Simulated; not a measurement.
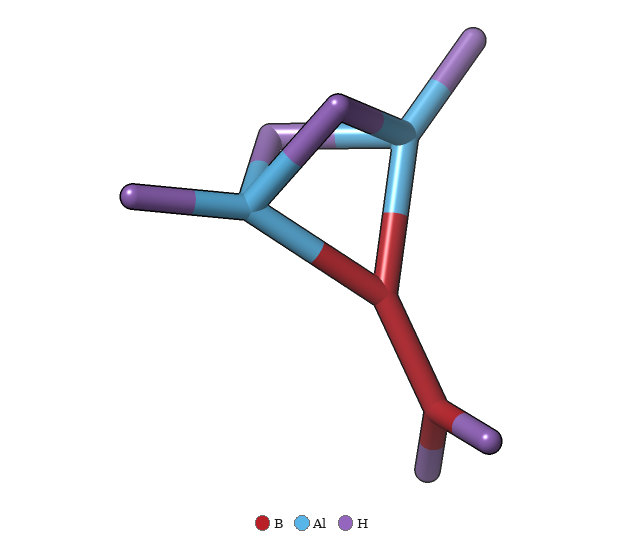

The geometry was computed by an optimisation with PBE0-D4/def2-TZVP. No frequency run is at hand to confirm it as a minimum. Properties computed with RKS PBE0-D4/def2-TZVPP.

What does the calculation give?

The species is Al2B2H6.
- HOMO energy (Kohn–Sham orbital): −6.61 eV
- LUMO energy (Kohn–Sham orbital): −2.14 eV
- HOMO–LUMO gap: 4.47 eV
- dispersion correction: −16.4 kJ/mol

The PBE0-D4/def2-TZVPP run behind this (10 atoms in its input) needed 3.8 s (wall time) on 2 threads of Arm Neoverse V1. The host was shared with other jobs. The program was a development build.
